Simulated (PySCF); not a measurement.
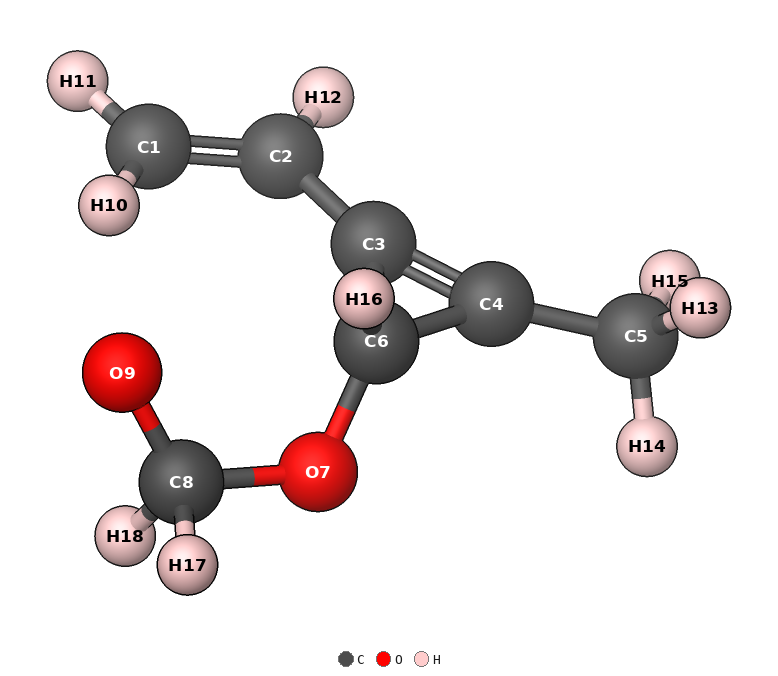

Charge 0, doublet. The geometry was computed by an optimisation with GFN2-xTB. No frequency run is at hand to confirm it as a minimum. Level of theory: UKS B3LYP, pcH-1 on C H O, non-relativistic (PySCF 2.14.0). Fermi-contact and spin-dipolar terms alone, no spin-orbit part.

Question: Which nucleus has the largest dipolar (anisotropic) hyperfine coupling?

Answer: 17O at O9: principal values −194.2, 96.1, 98.1 MHz.

List the isotropic and dipolar parts for the nuclei with the largest dipolar parts, one of each equivalent set.

| atom | isotope | a_iso (MHz) | dipolar part (MHz) |
| --- | --- | --- | --- |
| O9 | 17O | −40.3 | −194.2, 96.1, 98.1 |
| O7 | 17O | −5.8 | −37.9, 18.8, 19.2 |
| H17 | 1H | 336.3 | −7.7, −4.2, 11.9 |
| H18 | 1H | 378.3 | −7.5, −4.3, 11.9 |
| H10 | 1H | 1.7 | −5.7, −4.9, 10.6 |
| C8 | 13C | −64.4 | −7.5, 2.4, 5.1 |
| C3 | 13C | 7.3 | −3.8, −3.1, 6.9 |
| H16 | 1H | 22.0 | −4.9, −0.4, 5.3 |

Timing: the PySCF run behind this (18 atoms in its input) needed 1.9 min of wall time on one thread of Arm Neoverse V1, with a peak memory of 1.1 GiB. The host was shared, so the time is rough.
